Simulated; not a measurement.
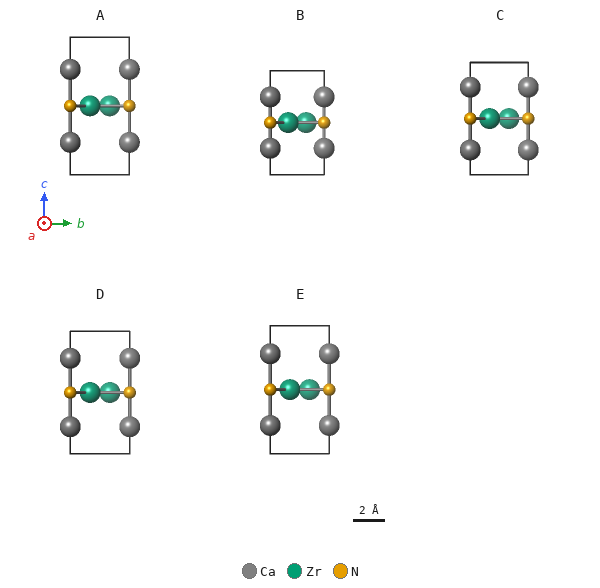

5 geometries from one relaxation of solid Ca₂Zr₂N (a generated structure, set up in P6/mmm) (coarse preliminary run), in shuffled order. A ball-and-stick model of the cell of the calculation, seen along the a axis.

These are results of DFT PBE, scalar-relativistic, plane waves, PAW, not measurements. Set-up: plane-wave cutoff 420 eV; k-point mesh 6 × 6 × 4; occupations gaussian; smearing width 0.1 eV; no spin polarisation; cell and atoms relaxed; force threshold 0.04 eV/Å; at most 70 steps.

Put them in the order of the run, from the start to the converged end.

B, C, D, E, A. They are steps 0, 2, 4, 8, 12, at +2204 meV per atom, +263 meV per atom, +70.6 meV per atom, +15.7 meV per atom relative to the last. The largest moves relative to the cell, 0.17 Å, are those of Ca atoms. Zr and N stay in place. Cell: a = b 4.028 → 4.421 Å (+9.7 %), c 6.739 → 8.902 Å (+32.1 %). Volume +59.1 %. Near-neighbour distances that change, for instance: Ca–Ca 3.323 → 4.726 Å, Ca–Ca 3.417 → 4.176 Å, Ca–N 1.661 → 2.363 Å, Ca–Zr 2.858 → 3.478 Å. The space group stays P6/mmm (No. 191). After 10 accepted moves (12 points after the start) the energy has fallen by 2204 meV per atom. The largest force component goes from 19 to 0.017 eV/Å. Pressure: 68.28 GPa at the start and −0.02 GPa at the end. At 2 points the geometry stayed and the basis and grid were re-selected for the new cell (energy shift of 40.3 meV per atom at most each time).

Limits of the set-up: without a dispersion correction the spacing of layers or molecules that only dispersion holds together is unreliable.

Time and hardware: the PBE cell relaxation behind this (5 atoms in its input) took 66 s on one thread of Arm Neoverse V1, with a peak memory of 0.42 GiB. The command was `dft run input.yaml --threads 1 --pin off --max-ram 2560MiB --backend cpu --events-out ev --progress --plain --runs-dir out`. The host was shared, so the time is rough. The program was a development build.
